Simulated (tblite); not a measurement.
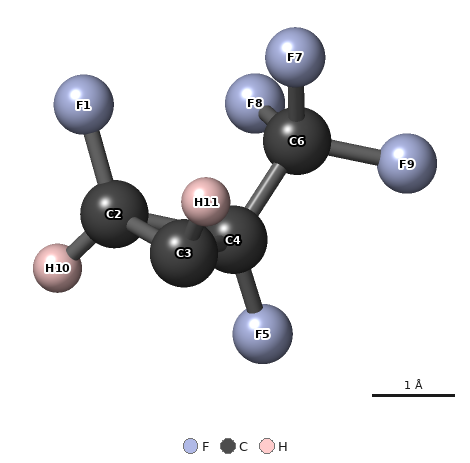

**Figure 1.** The structure as given in the input (ball-and-stick view, seen at a tilt; atoms are numbered from 1 in the order of the input).

## Geometry relaxation of C₄H₂F₅

System: C₄H₂F₅, multiplicity 2.
Method: GFN2-xTB geometry optimisation, gas phase (tblite 0.8.0).

It belongs to a series of runs on one base structure; here: H removed from sp3 C.

## The input
```
{"job": {"kind": "relax", "xc": "GFN2-xTB", "basis": "xTB"}, "charge": 0, "multiplicity": 2}
F      0.744600    -1.248500     1.298200
C      1.128100    -0.654400     0.097900
C      1.290600     0.826500     0.162800
C      0.140400     0.249900    -0.589700
F      0.192300     0.412800    -1.933900
C     -1.243400     0.109600    -0.025700
F     -1.319600     0.425400     1.318500
F     -1.666900    -1.188100    -0.217800
F     -2.161900     0.938800    -0.653200
H      1.732500    -1.264500    -0.567100
H      1.168500     1.395000     1.084100
```

The first line tells a small driver script what to run in tblite; the rest is the geometry in Å.

Launched with:
```bash
OMP_NUM_THREADS=1 python <driver script> task.json out
```

## What the program printed
```
step      E/eV     max force
  0    -900.70763    2.132
  1    -900.92066    0.841
  2    -900.98534    0.635
  3    -901.00899    0.493
  4    -901.03995    0.415
  5    -901.05488    0.489
  6    -901.06956    0.343
  7    -901.07800    0.361
  8    -901.08916    0.334
  9    -901.10287    0.451
 10    -901.11760    0.426
 11    -901.12789    0.273
 12    -901.13375    0.197
 13    -901.13795    0.186
 14    -901.14176    0.199
 15    -901.14457    0.142
 16    -901.14671    0.118
 17    -901.14860    0.127
 18    -901.15037    0.141
 19    -901.15162    0.089
 20    -901.15228    0.059
 21    -901.15271    0.059
 22    -901.15320    0.078
 23    -901.15382    0.079
 24    -901.15454    0.112
 25    -901.15526    0.103
 26    -901.15591    0.059
 27    -901.15644    0.059
 28    -901.15687    0.054
 29    -901.15721    0.063
 30    -901.15743    0.039
 31    -901.15756    0.029
 32    -901.15765    0.025
 33    -901.15773    0.028
 34    -901.15779    0.021
 35    -901.15783    0.015
 36    -901.15785    0.013
 37    -901.15787    0.011
 38    -901.15789    0.011
 39    -901.15791    0.015
 40    -901.15795    0.022
 41    -901.15800    0.027
 42    -901.15808    0.030
 43    -901.15816    0.024
 44    -901.15822    0.020
 45    -901.15827    0.020
 46    -901.15833    0.020
 47    -901.15840    0.028
 48    -901.15849    0.027
 49    -901.15857    0.024
 50    -901.15863    0.024
 51    -901.15871    0.023
 52    -901.15880    0.026
 53    -901.15888    0.021
 54    -901.15894    0.020
 55    -901.15899    0.022
 56    -901.15905    0.024
 57    -901.15914    0.028
 58    -901.15924    0.028
 59    -901.15933    0.031
 60    -901.15941    0.027
 61    -901.15949    0.024
 62    -901.15957    0.027
 63    -901.15963    0.024
 64    -901.15966    0.021
 65    -901.15968    0.024
 66    -901.15970    0.012
 67    -901.15971    0.004
```

## Trajectory as extended XYZ (Å, eV, eV/Å), 10 of the 68 frames kept, from step=0 to step=67
```
11
Properties=species:S:1:pos:R:3:forces:R:3 step=0 energy=-900.70763
F     0.7446   -1.2485    1.2982    0.4450   0.1350  -1.2580
C     1.1281   -0.6544    0.0979    0.8680   0.4130   0.4880
C     1.2906    0.8265    0.1628   -1.0670  -0.8870   0.8650
C     0.1404    0.2499   -0.5897    0.3960   0.8090   0.3650
F     0.1923    0.4128   -1.9339   -0.2960  -0.5430  -0.0770
C    -1.2434    0.1096   -0.0257   -2.0370   0.5960   0.1980
F    -1.3196    0.4254    1.3185    0.0910  -0.6050  -1.8170
F    -1.6669   -1.1881   -0.2178    0.1940   1.5770   0.4680
F    -2.1619    0.9388   -0.6532    1.0280  -1.1610   0.8120
H     1.7325   -1.2645   -0.5671    0.0680  -0.2010   0.4520
H     1.1685    1.3950    1.0841    0.3100  -0.1330  -0.4960
11
Properties=species:S:1:pos:R:3:forces:R:3 step=7 energy=-901.07800
F     0.8040   -1.3294    1.2049    0.0500  -0.0560  -0.0070
C     1.1827   -0.6259    0.0985    0.0320  -0.0790   0.0880
C     1.2426    0.8272    0.2214   -0.0610  -0.1500   0.0410
C     0.1400    0.2741   -0.5724   -0.1310  -0.0930   0.0660
F     0.1516    0.3208   -1.9327    0.0500  -0.0330   0.0680
C    -1.2923    0.1495   -0.0455   -0.0160  -0.0690   0.0650
F    -1.3336    0.4140    1.2633   -0.0910   0.1690  -0.0280
F    -1.7112   -1.1149   -0.1923   -0.1010   0.0330  -0.0730
F    -2.1815    0.9306   -0.6553    0.1730   0.0190   0.0550
H     1.7911   -1.2780   -0.5241    0.1020   0.3410  -0.0630
H     1.2121    1.4348    1.1084   -0.0070  -0.0810  -0.2110
11
Properties=species:S:1:pos:R:3:forces:R:3 step=15 energy=-901.14457
F     0.8887   -1.4508    1.1689    0.0860  -0.0170  -0.0250
C     1.2039   -0.6507    0.1166    0.0430   0.0390   0.0050
C     1.1990    0.7948    0.2544    0.0250   0.0360  -0.0120
C     0.1218    0.2019   -0.5392   -0.0380   0.0380  -0.0030
F     0.1416    0.2409   -1.9017    0.0180   0.0260  -0.0450
C    -1.3211    0.1562   -0.0398   -0.0880  -0.0640   0.0680
F    -1.3942    0.4615    1.2582    0.0340   0.0760   0.0370
F    -1.8243   -1.0740   -0.1755   -0.0870  -0.0470  -0.0570
F    -2.1331    0.9902   -0.6893    0.1410  -0.0140  -0.0050
H     1.9041   -1.1402   -0.5553   -0.0490  -0.0840   0.0200
H     1.2189    1.4729    1.0768   -0.0850   0.0100   0.0170
11
Properties=species:S:1:pos:R:3:forces:R:3 step=22 energy=-901.15320
F     0.9362   -1.4664    1.1625    0.0230   0.0150   0.0450
C     1.2209   -0.6490    0.1158    0.0170  -0.0170   0.0090
C     1.1877    0.7965    0.2574    0.0350  -0.0090  -0.0020
C     0.1184    0.1820   -0.5305   -0.0100   0.0180  -0.0170
F     0.1395    0.2361   -1.8933   -0.0060  -0.0300  -0.0480
C    -1.3243    0.1487   -0.0346   -0.0720   0.0270   0.0100
F    -1.3995    0.4722    1.2596    0.0200   0.0010   0.0140
F    -1.8707   -1.0626   -0.1712    0.0160  -0.0080  -0.0130
F    -2.0942    1.0064   -0.7028   -0.0100   0.0280  -0.0050
H     1.9097   -1.1407   -0.5653    0.0230   0.0060  -0.0240
H     1.1818    1.4794    1.0764   -0.0350  -0.0310   0.0320
11
Properties=species:S:1:pos:R:3:forces:R:3 step=30 energy=-901.15743
F     0.9853   -1.4524    1.1783   -0.0310   0.0060  -0.0060
C     1.2333   -0.6480    0.1138    0.0180   0.0080   0.0070
C     1.1879    0.7971    0.2478   -0.0010   0.0270  -0.0090
C     0.1163    0.1759   -0.5339    0.0010  -0.0380   0.0080
F     0.1348    0.2034   -1.8973    0.0080  -0.0170   0.0010
C    -1.3275    0.1593   -0.0368   -0.0210   0.0030   0.0060
F    -1.3962    0.4779    1.2592    0.0160  -0.0080   0.0030
F    -1.8882   -1.0449   -0.1789    0.0060   0.0010  -0.0070
F    -2.0874    1.0308   -0.6994    0.0120   0.0040   0.0020
H     1.9152   -1.1372   -0.5765   -0.0080   0.0040  -0.0230
H     1.1317    1.4408    1.0977    0.0010   0.0090   0.0170
11
Properties=species:S:1:pos:R:3:forces:R:3 step=37 energy=-901.15787
F     0.9834   -1.4483    1.1780    0.0020  -0.0040   0.0010
C     1.2361   -0.6451    0.1142   -0.0070  -0.0040   0.0020
C     1.1869    0.8005    0.2466    0.0050   0.0050  -0.0050
C     0.1167    0.1737   -0.5338    0.0010  -0.0110  -0.0020
F     0.1366    0.1927   -1.8971   -0.0010   0.0020  -0.0040
C    -1.3268    0.1591   -0.0364   -0.0040   0.0030   0.0010
F    -1.3926    0.4747    1.2605    0.0040  -0.0080   0.0010
F    -1.8911   -1.0431   -0.1813    0.0020   0.0060  -0.0060
F    -2.0831    1.0351   -0.6971    0.0010   0.0020   0.0080
H     1.9132   -1.1346   -0.5811    0.0000   0.0020   0.0080
H     1.1261    1.4380    1.1016   -0.0040   0.0080  -0.0030
11
Properties=species:S:1:pos:R:3:forces:R:3 step=45 energy=-901.15827
F     0.9803   -1.4482    1.1817    0.0000   0.0200   0.0030
C     1.2350   -0.6438    0.1194   -0.0070  -0.0060  -0.0170
C     1.1842    0.8025    0.2424    0.0060   0.0030   0.0000
C     0.1176    0.1700   -0.5381    0.0000  -0.0090   0.0020
F     0.1367    0.1800   -1.9013    0.0030   0.0010   0.0010
C    -1.3236    0.1592   -0.0364   -0.0050  -0.0060  -0.0010
F    -1.3793    0.4549    1.2658   -0.0120  -0.0040  -0.0060
F    -1.8956   -1.0369   -0.1974   -0.0130   0.0000  -0.0030
F    -2.0777    1.0503   -0.6795    0.0030   0.0020   0.0120
H     1.9146   -1.1328   -0.5733    0.0140  -0.0060   0.0010
H     1.1131    1.4476    1.0908    0.0110   0.0050   0.0080
11
Properties=species:S:1:pos:R:3:forces:R:3 step=52 energy=-901.15880
F     0.9779   -1.4348    1.1912    0.0090  -0.0050   0.0130
C     1.2363   -0.6419    0.1213    0.0030   0.0100   0.0100
C     1.1807    0.8059    0.2336   -0.0170  -0.0010  -0.0040
C     0.1172    0.1609   -0.5433   -0.0040   0.0250   0.0070
F     0.1368    0.1649   -1.9067   -0.0140  -0.0040   0.0190
C    -1.3238    0.1553   -0.0361    0.0210  -0.0050  -0.0090
F    -1.3697    0.4196    1.2732   -0.0040  -0.0110  -0.0040
F    -1.9148   -1.0269   -0.2249    0.0000  -0.0050  -0.0050
F    -2.0678    1.0742   -0.6509   -0.0020   0.0100  -0.0100
H     1.9260   -1.1337   -0.5594   -0.0070  -0.0050  -0.0060
H     1.1067    1.4592    1.0761    0.0140  -0.0090  -0.0090
11
Properties=species:S:1:pos:R:3:forces:R:3 step=60 energy=-901.15941
F     0.9883   -1.4192    1.2086    0.0000  -0.0050   0.0010
C     1.2373   -0.6381    0.1276    0.0140   0.0050   0.0050
C     1.1790    0.8104    0.2245   -0.0050  -0.0040  -0.0030
C     0.1144    0.1552   -0.5417    0.0060   0.0150  -0.0010
F     0.1268    0.1464   -1.9053    0.0190  -0.0050   0.0040
C    -1.3256    0.1516   -0.0376    0.0160   0.0030   0.0070
F    -1.3699    0.3774    1.2782   -0.0240  -0.0030   0.0120
F    -1.9304   -1.0171   -0.2639   -0.0050   0.0140  -0.0020
F    -2.0545    1.0998   -0.6273   -0.0160  -0.0080   0.0030
H     1.9253   -1.1354   -0.5504   -0.0010  -0.0110  -0.0120
H     1.1148    1.4717    1.0613   -0.0050  -0.0010  -0.0150
11
Properties=species:S:1:pos:R:3:forces:R:3 step=67 energy=-901.15971
F     0.9961   -1.4113    1.2178    0.0020   0.0010  -0.0010
C     1.2399   -0.6361    0.1315    0.0010   0.0010   0.0010
C     1.1801    0.8129    0.2188    0.0000  -0.0020   0.0020
C     0.1139    0.1531   -0.5395    0.0000  -0.0020  -0.0010
F     0.1277    0.1331   -1.9032    0.0030   0.0000  -0.0020
C    -1.3269    0.1511   -0.0370   -0.0010   0.0000  -0.0010
F    -1.3760    0.3522    1.2826    0.0020   0.0000   0.0010
F    -1.9389   -1.0088   -0.2877   -0.0020  -0.0010   0.0000
F    -2.0499    1.1141   -0.6106   -0.0030   0.0010   0.0000
H     1.9228   -1.1388   -0.5485   -0.0030   0.0010   0.0000
H     1.1166    1.4811    1.0498    0.0010   0.0000   0.0000
```

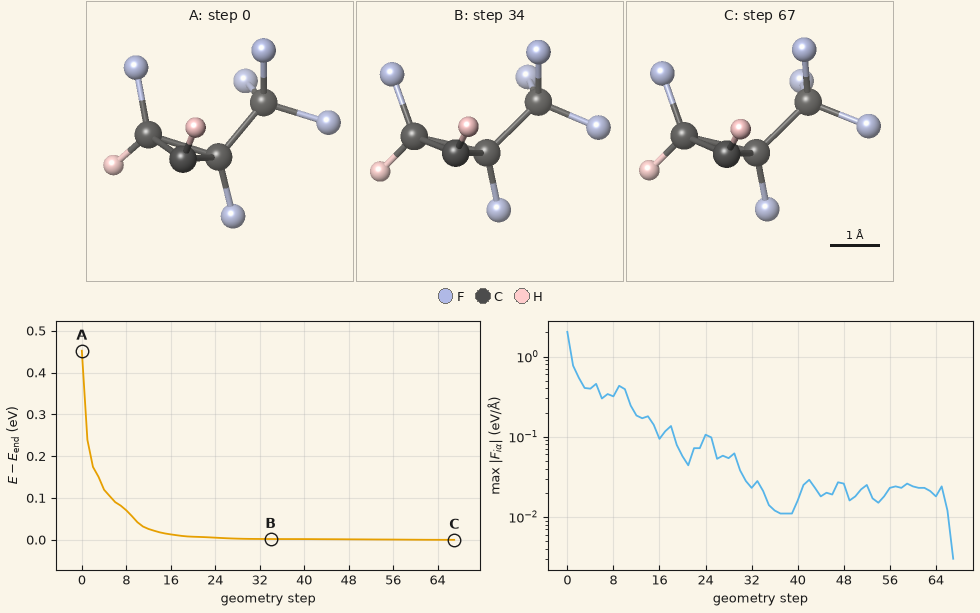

**Figure 2.** Frames of the relaxation (ball-and-stick view, seen at a tilt) above the curves, on which the letters mark them (steps are counted from 0).

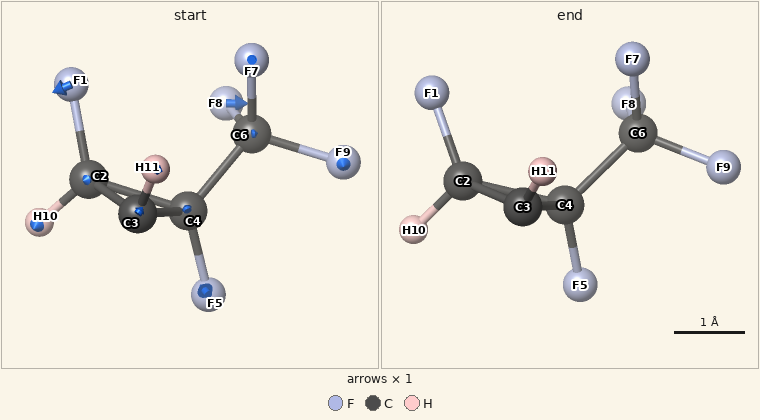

**Figure 3.** Before (left) and after (right) the relaxation, at one scale (ball-and-stick view, seen at a tilt). The blue arrows give the displacements, at true length. The largest move after the best rigid fit is that of F8, 0.33 Å. Largest moves by element: F 0.33 Å, H 0.23 Å, C 0.13 Å. Among the contacts that change: C6–F9 1.387 → 1.334 Å, C6–F7 1.383 → 1.336 Å, C2–C3 1.491 → 1.453 Å, F1–C2 1.393 → 1.357 Å. Among the angles that change: C2–C4–C6 112.2° → 123.4°, C2–C3–H11 122.9° → 132.3°, C4–C3–H11 122.8° → 129.9°. Over 67 geometry steps the energy falls by 0.452 eV. Largest force component: 2 eV/Å at the start, 0.003 eV/Å at the end. (Atoms are counted from 1 in the order of the input.)

## Summary

```csv
quantity,value
outcome,converged
total energy,−901.1597 eV
hardware,"1 CPU thread, shared host"
peak memory,0.17 GiB
```

The GFN2-xTB geometry optimisation behind this (11 atoms in its input) took 0.34 s on one thread of Arm Neoverse V1. The machine was shared with other jobs.
